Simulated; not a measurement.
# Si12H3C28 interface cell: levels of theory

The task, for Si12H3C28 interface cell: compare levels of theory; the runs are relaxing the atoms and single point.

Program: an electronic-structure code. Level of theory: DFT PBE+D3(BJ), scalar-relativistic, plane waves, PAW, and further levels as typed in the inputs. These are calculated values, not measurements.

## (1) The starting structure

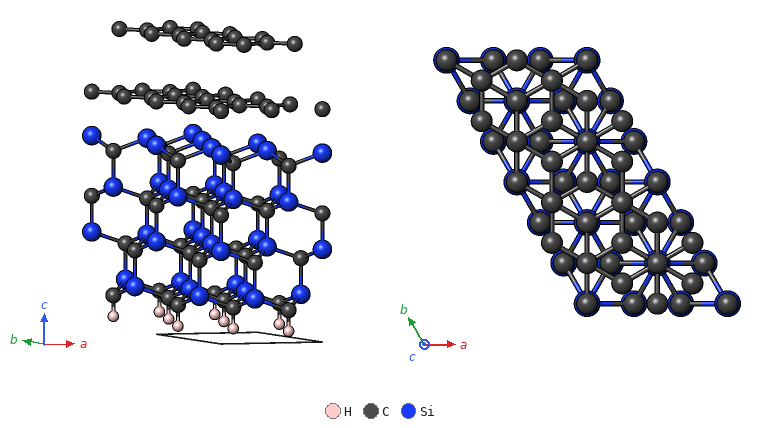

The starting structure, seen from the side (left, normal up) and from above (right) (hydrogen pink, carbon dark grey, silicon blue). 1×2×1 cells are drawn. Atoms on the faces are drawn again on the opposite ones.

As a file:

```cif
data_structure
_symmetry_space_group_name_H-M 'P3'
_symmetry_Int_Tables_number 143
_cell_length_a 5.3347
_cell_length_b 5.3347
_cell_length_c 29.9400
_cell_angle_alpha 90.000
_cell_angle_beta 90.000
_cell_angle_gamma 120.000
_cell_volume 737.91
loop_
_atom_site_label
_atom_site_type_symbol
_atom_site_symmetry_multiplicity
_atom_site_Wyckoff_symbol
_atom_site_fract_x
_atom_site_fract_y
_atom_site_fract_z
_atom_site_occupancy
H1 H 3 d 0.00000 0.66667 0.25050 1
C1 C 3 d 0.00000 0.66667 0.28724 1
Si1 Si 3 d 0.33333 0.00000 0.30828 1
C2 C 3 d 0.33333 0.00000 0.37141 1
Si2 Si 1 b 0.33333 0.66667 0.39245 1
Si3 Si 1 c 0.66667 0.33333 0.39245 1
Si4 Si 1 a 0.00000 0.00000 0.39245 1
C3 C 1 b 0.33333 0.66667 0.45558 1
C4 C 1 c 0.66667 0.33333 0.45558 1
C5 C 1 a 0.00000 0.00000 0.45558 1
Si5 Si 3 d 0.00000 0.66667 0.47662 1
C6 C 3 d 0.00000 0.66667 0.53975 1
Si6 Si 1 b 0.33333 0.66667 0.56079 1
Si7 Si 1 c 0.66667 0.33333 0.56079 1
Si8 Si 1 a 0.00000 0.00000 0.56079 1
C7 C 1 a 0.00000 0.00000 0.63761 1
C8 C 3 d 0.16667 0.33333 0.63761 1
C9 C 3 d 0.00000 0.50000 0.63761 1
C10 C 1 c 0.66667 0.33333 0.63761 1
C11 C 3 d 0.16667 0.33333 0.74950 1
C12 C 1 b 0.33333 0.66667 0.74950 1
C13 C 3 d 0.33333 0.16667 0.74950 1
C14 C 1 c 0.66667 0.33333 0.74950 1
```

## (2) Relaxing the atoms: Si12H3C28 interface cell, no spin

input.yaml

```yaml
crystal:
  lattice:
    - [4.62, 2.6673582437, 0.0]
    - [-4.62, 2.6673582437, 0.0]
    - [0.0, 0.0, 29.94]
  atoms:
    - { symbol: H, position: [1.0, 0.6666666667, 0.250501002] }
    - { symbol: H, position: [0.3333333333, 0.3333333333, 0.250501002] }
    - { symbol: H, position: [0.6666666667, 0.0, 0.250501002] }
    - { symbol: C, position: [1.0, 0.6666666667, 0.287241149] }
    - { symbol: C, position: [0.3333333333, 0.3333333333, 0.287241149] }
    - { symbol: C, position: [0.6666666667, 0.0, 0.287241149] }
    - { symbol: Si, position: [0.3333333333, 1.0, 0.3082832331] }
    - { symbol: Si, position: [0.6666666667, 0.6666666667, 0.3082832331] }
    - { symbol: Si, position: [0.0, 0.3333333333, 0.3082832331] }
    - { symbol: C, position: [0.3333333333, 1.0, 0.3714094856] }
    - { symbol: C, position: [0.6666666667, 0.6666666667, 0.3714094856] }
    - { symbol: C, position: [0.0, 0.3333333333, 0.3714094856] }
    - { symbol: Si, position: [0.3333333333, 0.6666666667, 0.3924515698] }
    - { symbol: Si, position: [0.6666666667, 0.3333333333, 0.3924515698] }
    - { symbol: Si, position: [0.0, 0.0, 0.3924515698] }
    - { symbol: C, position: [0.3333333333, 0.6666666667, 0.4555778223] }
    - { symbol: C, position: [0.6666666667, 0.3333333333, 0.4555778223] }
    - { symbol: C, position: [0.0, 0.0, 0.4555778223] }
    - { symbol: Si, position: [1.0, 0.6666666667, 0.4766199065] }
    - { symbol: Si, position: [0.3333333333, 0.3333333333, 0.4766199065] }
    - { symbol: Si, position: [0.6666666667, 0.0, 0.4766199065] }
    - { symbol: C, position: [1.0, 0.6666666667, 0.539746159] }
    - { symbol: C, position: [0.3333333333, 0.3333333333, 0.539746159] }
    - { symbol: C, position: [0.6666666667, 0.0, 0.539746159] }
    - { symbol: Si, position: [0.3333333333, 0.6666666667, 0.5607882432] }
    - { symbol: Si, position: [0.6666666667, 0.3333333333, 0.5607882432] }
    - { symbol: Si, position: [0.0, 0.0, 0.5607882432] }
    - { symbol: C, position: [0.0, 0.0, 0.6376085504] }
    - { symbol: C, position: [0.1666666667, 0.3333333333, 0.6376085504] }
    - { symbol: C, position: [0.0, 0.5, 0.6376085504] }
    - { symbol: C, position: [0.1666666667, 0.8333333333, 0.6376085504] }
    - { symbol: C, position: [0.5, 0.0, 0.6376085504] }
    - { symbol: C, position: [0.6666666667, 0.3333333333, 0.6376085504] }
    - { symbol: C, position: [0.5, 0.5, 0.6376085504] }
    - { symbol: C, position: [0.6666666667, 0.8333333333, 0.6376085504] }
    - { symbol: C, position: [0.1666666667, 0.3333333333, 0.749498998] }
    - { symbol: C, position: [0.3333333333, 0.6666666667, 0.749498998] }
    - { symbol: C, position: [0.1666666667, 0.8333333333, 0.749498998] }
    - { symbol: C, position: [0.3333333333, 0.1666666667, 0.749498998] }
    - { symbol: C, position: [0.6666666667, 0.3333333333, 0.749498998] }
    - { symbol: C, position: [0.8333333333, 0.6666666667, 0.749498998] }
    - { symbol: C, position: [0.6666666667, 0.8333333333, 0.749498998] }
    - { symbol: C, position: [0.8333333333, 0.1666666667, 0.749498998] }
scf:
  occupations: { method: gaussian, width: 0.05 }
output:
  forces: true
  stress: false
  write_density: true
  write_potential: true
  elf: true
  volumetric_format: npy
kpoints:
  mp_grid: { grid: [6, 6, 1] }
efield:
  axis: 3
  dipole_correction: true
hamiltonian:
  xc: pbe
  dispersion: d3bj
relax:
  f_tol: 0.02
  max_steps: 120
  constraints: [{ sites: [3, 4, 5, 6, 7, 8] }]
```

Run with:

```bash
$ dft run input.yaml --threads 4 --pin off --max-ram 11776MiB --backend cpu --events-out ev --progress --plain --runs-dir out
```

Output (excerpt; [...] marks lines left out):

```text
Warning: RAYON_NUM_THREADS=4 ignored (pool sized by the plan → 4); use --threads N
[...]
Pseudopotentials: kind: paw
Pseudopotential: H, paw, valence charge 1, recommended cutoff 420 eV (normal), H.paw
Pseudopotential: C, paw, valence charge 4, recommended cutoff 420 eV (normal), C.paw
Pseudopotential: Si, paw, valence charge 4, recommended cutoff 420 eV (normal), Si.paw
Functional definition: PBE
[...]
Crystal: 43 atoms, lattice volume = 737.913 Å³
Basis set: ecut = 420 eV, 14423 PW (Γ), exchange–correlation on 72×72×432 points (8 copies of the dense FFT grid, shifted against one another)
Bands: 125, of which v1, the nominal top of the filled ones, is band 82 counted from 1 (81 counted from 0)
Symmetry: 3 space group operations
Space group: P3 (ITA 143), of the structure as read, at distance tolerance 9.0e-5 Å
k-points: 8 of 36 (time reversal used)
[...]
SCF iter   1: F=—  HF=-14707.632746 eV  |F-HF|=—  |Δ(HF+E_count)|=         —  Δρ=4.98e-3  dr2=2.54e0  ethr=1.77e-3  p=-0.276 e·Å  D=-6.77e-2 V/Å  ΔV_dip=2.03 eV  dr2_dipole=1.76e-1  V_vac-E_F(+/−)=3.91/1.88 eV  ⟨swp⟩=8.9  Hψ=6009  notcnv=0  defer=133
[...]
relax step   1: F+E_penalty+E_count = -14707.40700032 eV  Δ(F+E_penalty+E_count) = +0.000e0 eV  max|allowed force component| = 2.529e0 eV/Å  Δτ_max = 0.0000 Å  (13 SCF iters, dr2 threshold 1.00e-5 eV, accepted)
[...]
relax step   6: F+E_penalty+E_count = -14708.59303436 eV  Δ(F+E_penalty+E_count) = -4.175e-3 eV  max|allowed force component| = 2.073e-2 eV/Å  Δτ_max = 0.0268 Å  (8 SCF iters, dr2 threshold 6.21e-6 eV, accepted)
[...]
WARN: The output density's exchange-correlation potential varies sharply where the density is thin. Do not read a vacuum level from v_tot or v_xc, or from such a field of the output density. On a cell that repeats whose density bears no net charge and no dipole along the vacuum's axis use [...]
    - { symbol: C, position: [0.33328775842473524, 0.3291760497454208, 0.539618632193866] }
    - { symbol: C, position: [0.6708239502545791, 0.00411170867931443, 0.539618632193866] }
    - { symbol: Si, position: [0.33333333333333315, 0.6666666666666665, 0.5550744391348339] }
    - { symbol: Si, position: [0.6666666666666665, 0.3333333333333333, 0.5609624752427257] }
    - { symbol: Si, position: [-6.417956029704705e-17, -1.1266368875673742e-17, 0.5609761972202905] }
    - { symbol: C, position: [-6.829752804624619e-17, -7.148401126474608e-18, 0.6278830841490629] }
    - { symbol: C, position: [0.17226148061333957, 0.3452426590481663, 0.6374171380374593] }
    - { symbol: C, position: [0.011793637775724813, 0.5055290729448666, 0.6373914543097366] }
    - { symbol: C, position: [0.17298117843482658, 0.8277385193866602, 0.6374171380374593] }
    - { symbol: C, position: [0.49373543516914165, -0.011793637775724869, 0.6373914543097366] }
    - { symbol: C, position: [0.6666666666666665, 0.3333333333333333, 0.6277869324704206] }
    - { symbol: C, position: [0.4944709270551331, 0.506264564830858, 0.6373914543097366] }
    - { symbol: C, position: [0.6547573409518335, 0.8270188215651733, 0.6374171380374593] }
    - { symbol: C, position: [0.1666700485710577, 0.333364677468753, 0.7492437770171223] }
    - { symbol: C, position: [0.33333333333333315, 0.6666666666666665, 0.7492724089713938] }
    - { symbol: C, position: [0.16669462889769499, 0.8333299514289421, 0.7492437770171223] }
    - { symbol: C, position: [0.3332887180220595, 0.1666302118931689, 0.7491805031905607] }
    - { symbol: C, position: [0.6666666666666665, 0.3333333333333333, 0.7490925936427767] }
    - { symbol: C, position: [0.8333414938711092, 0.6667112819779402, 0.7491805031905607] }
    - { symbol: C, position: [0.6666353225312467, 0.8333053711023046, 0.7492437770171223] }
    - { symbol: C, position: [0.8333697881068309, 0.1666585061288906, 0.7491805031905607] }
```

It took 3.6 min on 4 threads of Arm Neoverse V1, shared host; peak memory 2.3 GiB.

Step by step:

| step | E - E(step 1) (eV/cell) | largest force component (eV/Å) |
| --- | --- | --- |
| 1 | 0.0000 | 2.5288 |
| 2 | -0.8440 | 1.2279 |
| 3 | -0.7983 | 2.0340 |
| 4 | -1.1627 | 0.4911 |
| 5 | -1.1819 | 0.1970 |
| 6 | -1.1860 | 0.0207 |
| 7 | -1.1862 | 0.0068 |

Step 1 is the start. Step 3 was tried and not accepted.

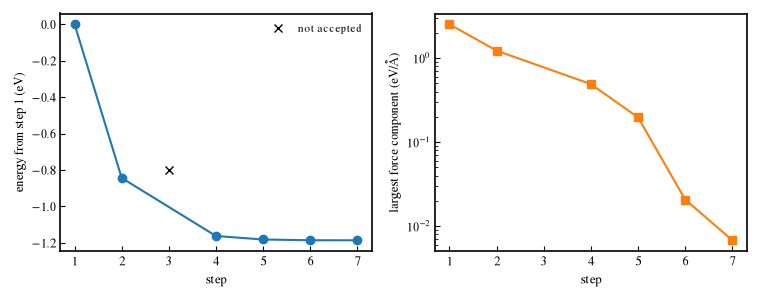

Energy and largest force along the relaxation.

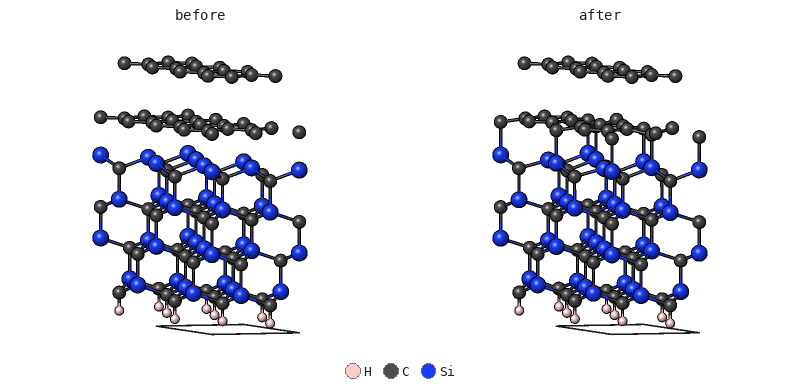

Before and after, at one scale.

A dipole layer in the vacuum cancels the field that periodic copies would set up if the slab's two faces differ.

Atoms 4, 5, 6, 7, 8, 9, counted from 1, stay fixed.

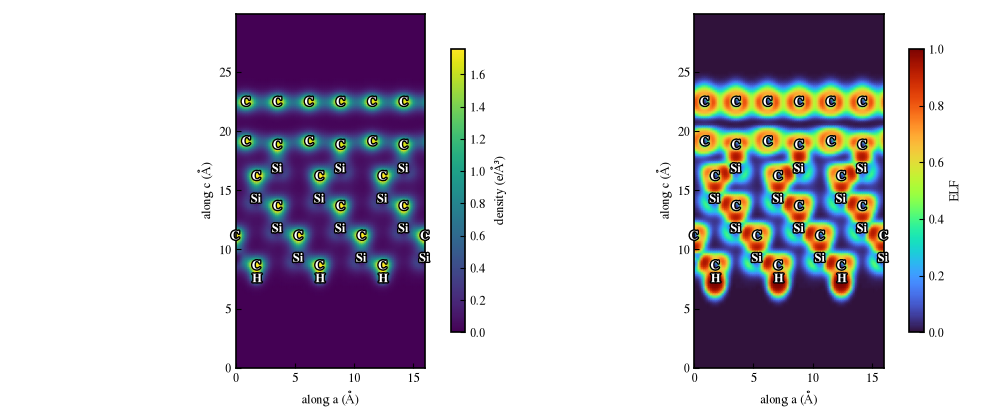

Density (left) and ELF (right) in a lattice plane of the grid's cell (edges 5.33 and 29.94 Å, at 0.329 of the third edge), which holds H and C and Si. Only atoms in the plane are labelled; the density scale stops at 1.76 e/Å³. Both are smooth fields of the valence electrons: close to the nuclei they are not physical.

Maxima of ELF outside the ion cores: 1.00 at H; 0.94 on the Si–C line, 1.0 Å from Si.

(Part 1 of 2 ends here.)
